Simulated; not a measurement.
# Density of states of ionic liquid ethylpyridinium formate at 400 K

Ionic liquid ethylpyridinium formate at 400 K. The cell, 176 atoms, is a snapshot of molecular dynamics with a classical force field. Calculated with the PBE functional (a plane-wave cutoff of 420 eV and the Γ point alone). The curves show what each element contributes.

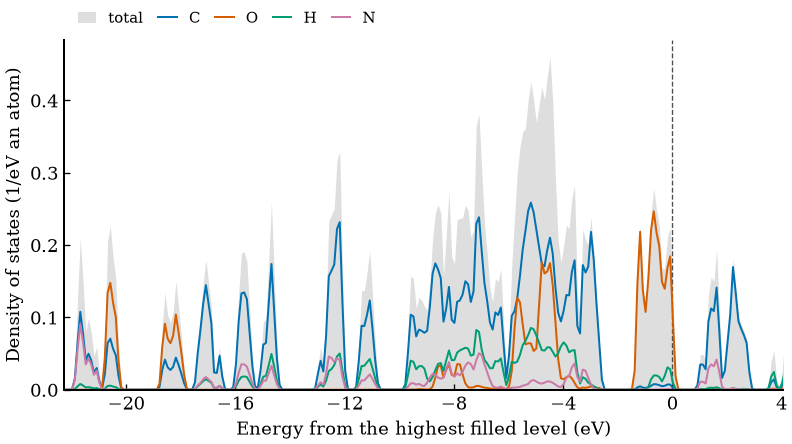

The gap between the highest filled and the lowest empty level is 1.1 eV. Only the Γ point was run; other k-points may narrow this a little. The uppermost 1.5 eV of filled states are almost all O p. In the first eV above the gap, C p has the largest share (about 75 %). The coloured curves come from projections on atomic orbitals, which miss part of the empty states. Gaps from PBE are as a rule too small. Another cell of the same composition would give somewhat different levels, above all at the edges of the gap, where single levels can stand apart from the rest.

The run (SCF and DOS, PBE+D4, H11C8NO2, 176 atoms, k-mesh 1×1×1, cutoff 420 eV) took 12 s on 8 threads of Intel Xeon 6975P-C (Granite Rapids), shared host.
